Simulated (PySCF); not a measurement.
# C5H7NSSi (SMILES CS[SiH2]CC#CC#N): what the fields show

Input file:

```
{"job": {"kind": "nmr", "xc": "PBE0", "basis": "pcSseg-1"}, "charge": 0, "multiplicity": 1}
C     -3.368122     0.136010     0.907464
S     -2.380367    -0.280118    -0.558970
Si    -0.423468     0.116208     0.212924
C      0.751949    -0.283450    -1.238412
C      2.106827    -0.059219    -0.855498
C      3.240411     0.145935    -0.487502
C      4.523723     0.367342    -0.097815
N      5.607725     0.555956     0.237325
H     -3.208825     1.176672     1.170147
H     -4.407688    -0.025889     0.643246
H     -3.088923    -0.512320     1.731570
H     -0.328525     1.522130     0.600572
H     -0.165687    -0.755751     1.356861
H      0.508545     0.344042    -2.098659
H      0.628010    -1.324457    -1.545164
```

Launched as:

```sh
OMP_NUM_THREADS=1 python probes_run.py task.json out
```

Geometry: GFN2-xTB.

These are results of PBE0/pcSseg-1, SCF density, gas phase, non-relativistic (PySCF), not measurements.

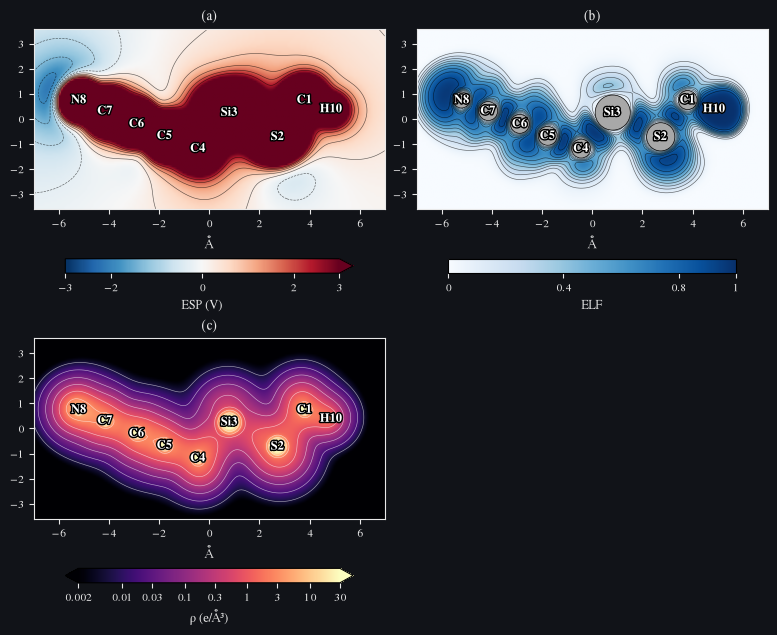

Figure 1. (a) molecular electrostatic potential; (b) ELF; (c) total electron density on the plane of atoms S2, C1 and H10. Grey discs cover the atomic cores in the ELF map.

> Describe what can be read from this map.

The section cuts through C, S, Si, N and H sites.
C–N (1.15 Å): ρ at the midpoint is about 3.5 e/Å³; the ELF peaks at about 0.90 between the atoms: a short, multiple covalent bond.
C–C (1.21 Å): the density is about 2.7 e/Å³ at the midpoint; the ELF peaks at about 0.85 between the atoms (a short, multiple covalent bond).
C–S (1.82 Å): ρ at the midpoint is about 1.2 e/Å³; the ELF peaks at about 0.90 between the atoms, as expected for a covalent bond.
C–Si (1.91 Å): ρ is about 0.89 e/Å³ halfway; the ELF peaks at about 0.95 between the atoms (a covalent bond).
Si–S (2.14 Å): ρ at the midpoint is about 0.86 e/Å³; the ELF peaks at about 0.95 between the atoms (localised, covalent bonding).
The ELF also peaks beside S2 and N8, away from the bonds: lone-pair regions.
In this plane, outside the dense part of the molecule, the potential is most negative (−2.1 V) near N8.

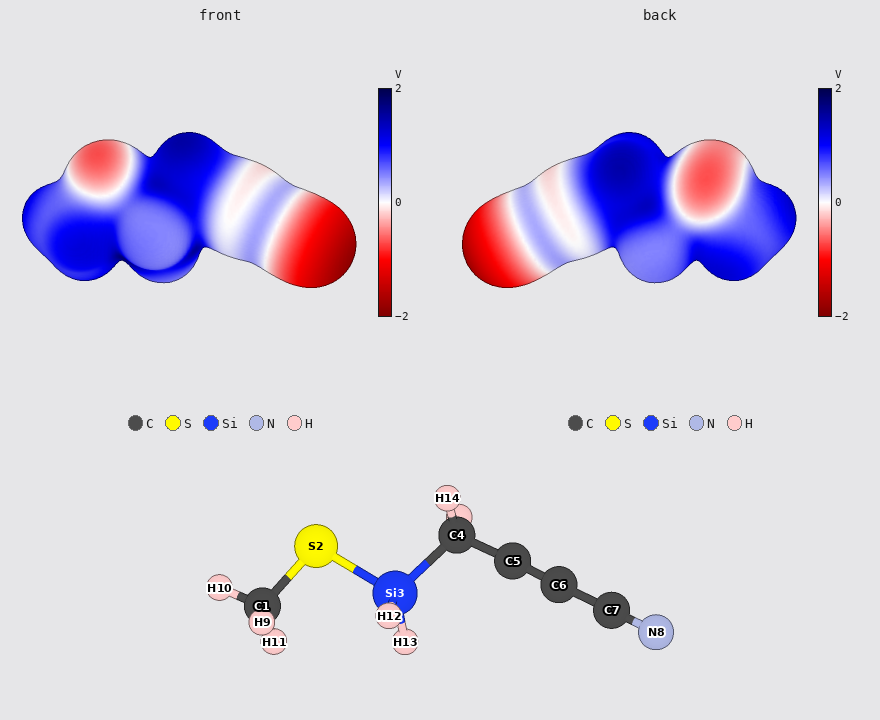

Figure 2. The molecular electrostatic potential painted on the density surface at 0.002 e/bohr³, seen from the front and from behind; the colour scale runs from red (negative) to blue (positive). The bare structure is drawn below in the same view.

> Where is the surface potential most negative and most positive?

The most negative region (about −1.8 V) lies over N8, the most positive (about +1.6 V) over Si3. N8 is a likely acceptor of a hydrogen bond.

> How polar is the molecule by this calculation?

Its dipole moment is 5.26 D.

The PBE0/pcSseg-1 NMR shielding run behind this (15 atoms in its input) needed 39 s on one thread of Arm Neoverse V1, with a peak memory of 0.89 GiB. The host was shared, so the time is rough.
